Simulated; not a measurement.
# Bismuthene, 1 layers: how its atoms lie

Bismuthene, 1 layers; a = 4.340 Å in the plane. The atoms were relaxed with PBE with D3(BJ) dispersion.

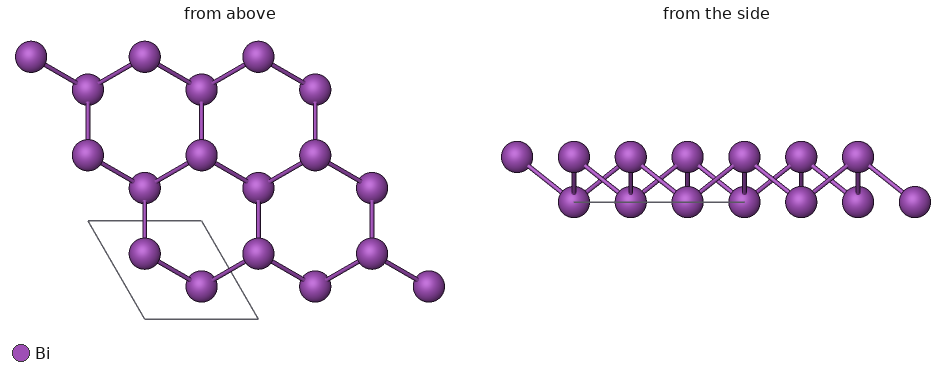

The atoms lie in two planes 1.72 Å apart, so the sheet is buckled. Each Bi has three Bi neighbours, 3.04 Å away.

Measured cost: 13 s on 2 threads of Arm Neoverse V2, shared host (relaxation of atoms, PBE-D3(BJ), Bi, 2 atoms, k-mesh 12×12×1, cutoff 420 eV).
